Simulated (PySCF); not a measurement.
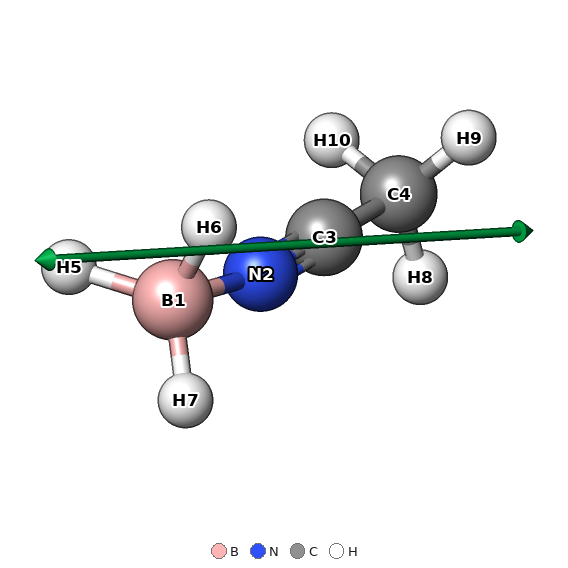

The double arrow shows the direction of the transition dipole to excited singlet state 2 (its length means nothing). Geometry: a frame of a GFN2-xTB molecular-dynamics simulation, not a minimum. Properties computed with TDDFT PBE0/def2-SVPD, vertical, gas phase, core orbitals frozen in the response (PySCF 2.14.0).

How is the transition polarised?

Close to the long direction B1···C4.

Give its energy, strength and character.

6.06 eV (204 nm), oscillator strength 0.048, mainly HOMO → LUMO (weight 0.61); transition dipole 1.44 D.

Time and hardware: the TDDFT PBE0/def2-SVPD run behind this (10 atoms in its input) took 16 s (wall time) on one thread (processor not recorded).
